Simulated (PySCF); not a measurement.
```xyz
5
charge 0, multiplicity 1
C     1.3979   -2.2358    0.5988
H     0.4307   -1.9549    0.1827
H     1.4774   -1.8603    1.6185
H     2.1936   -1.8063   -0.0092
H     1.4901   -3.3214    0.6034
```

Describe the molecule in this file.

It has 5 atoms: 1 carbon and 4 hydrogen (CH₄). The point group is Td. Coordination: 1 C tetrahedral.

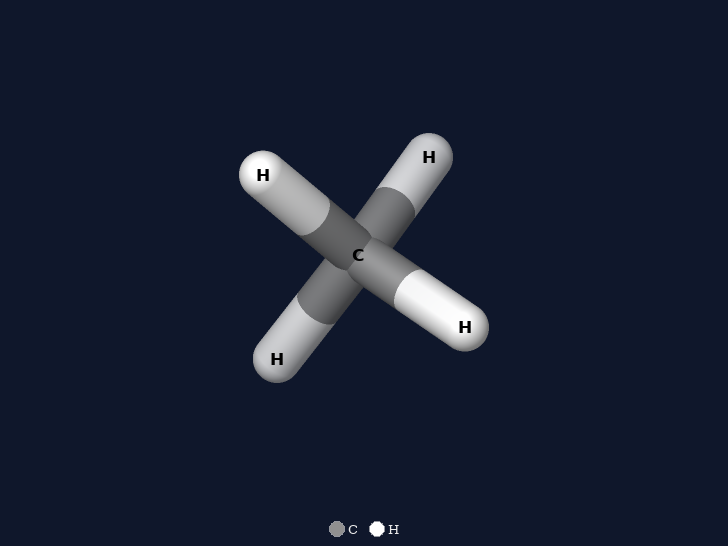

Source: calculation with PySCF.

Cost: the PBE0-D4/def2-TZVP vibrational analysis behind this (5 atoms in its input) took 5.4 s on 4 threads of AMD EPYC 9R45. The host was shared with other jobs, which can slow a run.
